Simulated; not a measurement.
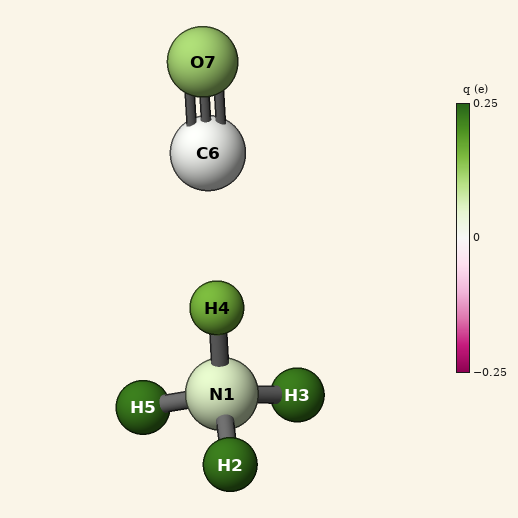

Atoms are coloured by their Mulliken charges. The species has charge +1 and is a spin singlet. Computed geometry: PBE-D4/def2-SVP optimisation. No frequency run is at hand to confirm it as a minimum. Properties computed with RKS PBE-D4/def2-SVP.

Give the Mulliken charges atom by atom.

```
atom  value (e)
  N1       0.06
  H2       0.22
  H3       0.22
  H4       0.16
  H5       0.22
  C6       0.00
  O7       0.11
```

Mulliken values depend strongly on the basis set and can even reverse the polarity of a bond.

Time and hardware: the run behind this (7 atoms in its input) took 3 s (wall time) on 2 threads (processor not recorded). The program was a development build.
